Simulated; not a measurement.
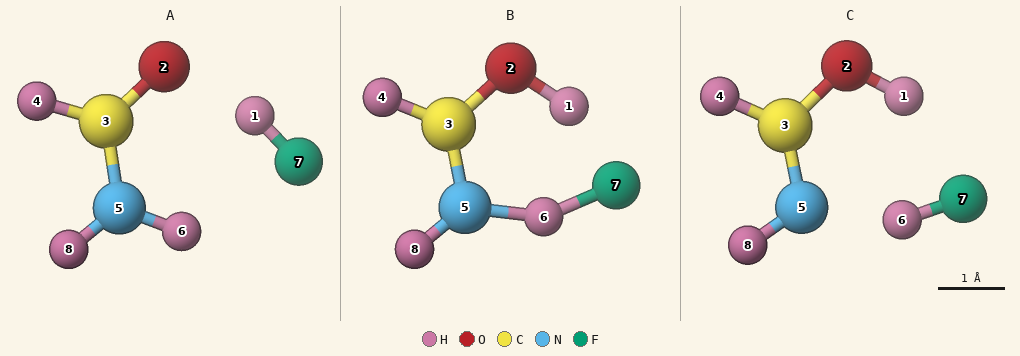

Three geometries of CH4FNO: a saddle point and the two minima that it joins, in shuffled order. Style: ball-and-stick. Shown face on. Sticks join atoms that are closer than about 1.2 times the sum of their covalent radii (a little more with hydrogen).

Stationary points at PBE0-D4/def2-TZVP, single-point energies with CCSD(T)/CBS, wB97X-V, CAM-B3LYP-D4, PBE-QIDH (def2-TZVPP where no basis is named). The energies are electronic, without zero-point or thermal terms, and both ends are the minima reached downhill from the saddle, with any fragments still in contact. CCSD(T)/CBS stands for a frozen-core estimate: MP2 correlation extrapolated from def2-TZVPP and def2-QZVPP, CCSD(T) minus MP2 from the smaller set.

> Identify the saddle point and describe the reaction.

Frame B is the saddle point. From C over the saddle to A, bonds form: H1–F7 (1.80 → 1.40 → 0.96 Å), N5–H6 (1.55 → 1.21 → 1.01 Å). Bonds break: H1–O2 (0.98 → 1.06 → 1.57 Å), H6–F7 (0.99 → 1.21 → 2.09 Å). The saddle has one imaginary mode, 865i cm⁻¹. With CCSD(T)/CBS the barrier is 22.4 kJ/mol from C and 63.1 kJ/mol from A, and A lies 40.7 kJ/mol below C.

```
       level  barrier from C (kJ/mol)  barrier from A (kJ/mol)  A less C (kJ/mol)
 CCSD(T)/CBS                     22.4                     63.1              −40.7
     wB97X-V                     17.4                     62.0              −44.6
CAM-B3LYP-D4                     14.4                     58.8              −44.4
    PBE-QIDH                     17.9                     61.9              −43.9
```

Against CCSD(T)/CBS, PBE-QIDH comes closest on the barrier from C (−4.5 kJ/mol) and CAM-B3LYP-D4 misses most (−8.0 kJ/mol).

Timing: 12 of the runs behind this (inputs of 8 atoms) needed 1.2 to 39 s of wall time each (median 2.5 s), on 2 threads of Intel Xeon 6975P-C. For example: CAM-B3LYP-D4/def2-TZVPP (3 runs), 1.2 to 1.3 s each; wB97X-V/def2-TZVPP (3 runs), 2.7 to 2.8 s each; PBE0-D4/def2-TZVP vibrational analysis (3 runs), 27 to 39 s each. Launch command: `dft run in.yaml --threads 2 --pin off --events-out ev --progress --plain --max-ram 4352MiB`. Each time covers all that its run computed. The hosts were shared, so the times are rough. The program was a development build.
